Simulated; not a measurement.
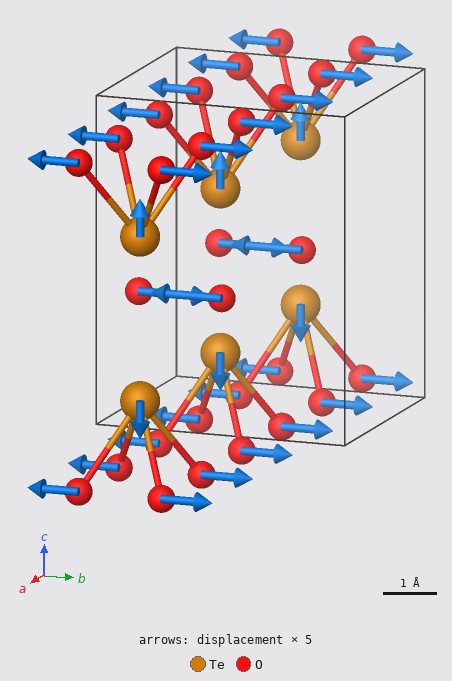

A relaxation of solid TeO3 (built on the random type) (coarse preliminary run). The starting structure is drawn; blue arrows show the displacements (the part carried along by the change of the cell is left out), magnified 5 times.

A ball-and-stick model of the cell of the calculation, repeated 2 × 1 × 1 with one cell outlined, seen slightly off an axis.

Case: random cell with space group Pmmm (No. 47).

All numbers below come from DFT PBE, scalar-relativistic, plane waves, PAW. Set-up: plane-wave cutoff 420 eV; k-point mesh 4 × 4 × 4; occupations gaussian; smearing width 0.1 eV; no spin polarisation; cell and atoms relaxed; force threshold 0.04 eV/Å; at most 70 steps.

> Atoms of which element are displaced furthest, and by how much?

Oxygen: up to 0.29 Å, against 0.15 Å for tellurium.

> What happened in the run?

After 15 accepted moves (18 points after the start) the energy has fallen by 5.185 eV per cell of the calculation. The largest force component goes from 3.4 to 0.033 eV/Å. Pressure: 6.65 GPa at the start and 0.09 GPa at the end. At 3 points the geometry stayed and the basis and grid were re-selected for the new cell (energy shift of 46.6 meV per cell of the calculation at most each time). The largest moves relative to the cell, 0.29 Å, are those of O atoms. Largest moves by element: O 0.29 Å, Te 0.15 Å. The drawn cell changes as follows: a 4.308 → 4.256 Å (−1.2 %), b 5.056 → 6.049 Å (+19.6 %), c 6.428 → 6.024 Å (−6.3 %); the volume changes by +10.8 %. Some distances before and after: O–O 1.685 → 2.435 Å, Te–Te 3.214 → 2.714 Å, O–O 1.685 → 1.437 Å. Bond angles that change, for instance: O–Te–O 80.8° → 100.0°, Te–O–Te 99.2° → 80.0°. The space group stays Pmmm (No. 47). The run took roughly 4 core-minutes on a shared host.
